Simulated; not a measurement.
The calculation's input:

```
crystal:
  periodic: [false, false, false]
  atoms:
    - {symbol: Ge, position_ang: [1.105742, 0.119287, -0.404090]}
    - {symbol: O, position_ang: [-0.795543, 0.901803, -0.632672]}
    - {symbol: O, position_ang: [0.760052, 1.551907, 1.047643]}
    - {symbol: P, position_ang: [-0.648351, 1.935314, 0.517185]}
    - {symbol: H, position_ang: [0.544546, -1.023962, 0.557750]}
basis:
  gaussian:
    orbitals: def2-TZVPD
output: {forces: true, orbitals: {seedname: orbitals}}
hamiltonian:
  xc: {name: PBE0}
```

Command:

```sh
dft run input.yaml --threads 1 --pin off --max-ram 2610MiB --events-out events.jsonl --progress --plain --runs-dir runs
```

Geometry: PBE0-D3(BJ)/def2-SVP.

The calculation used isolated molecule in a Gaussian basis; Kohn-Sham density functional theory, functional PBE0.

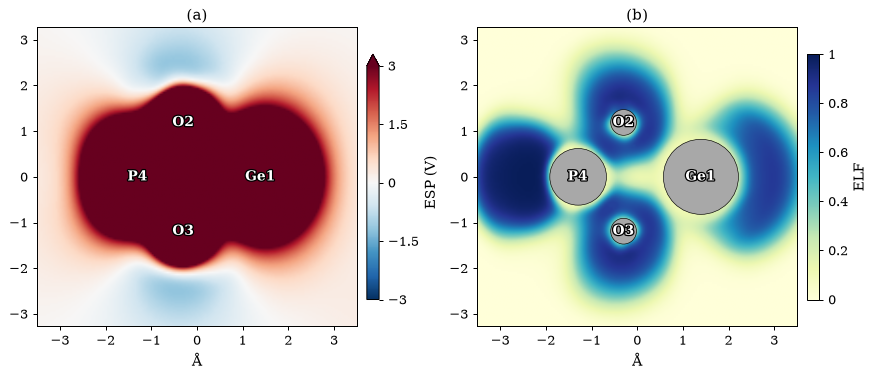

GeHO2P. (a) electrostatic potential; (b) ELF on the plane of atoms O2, Ge1 and O3. Grey discs cover the atomic cores in the ELF map.

Question: What does the map show?

Answer: Atoms in the plane: Ge, O and P. P–O (1.55 Å): the ELF peaks at about 0.85 between the atoms; a polar covalent bond. Ge–O (2.07 Å): the ELF peaks at about 0.85 in the valence shell of O, 0.6 Å from its nucleus, and is about 0.35 at the midpoint. Ge–P (2.69 Å): the ELF is about 0.15 at the midpoint. The ELF also peaks beside O3, P4 and O2, away from the bonds: lone-pair regions. Outside the dense part of the molecule the potential is most negative (−1.2 V) near O2 and O3.

The run behind this (5 atoms in its input) took 10 s on one thread of Arm Neoverse V1. The host was shared, and the program was a development build.
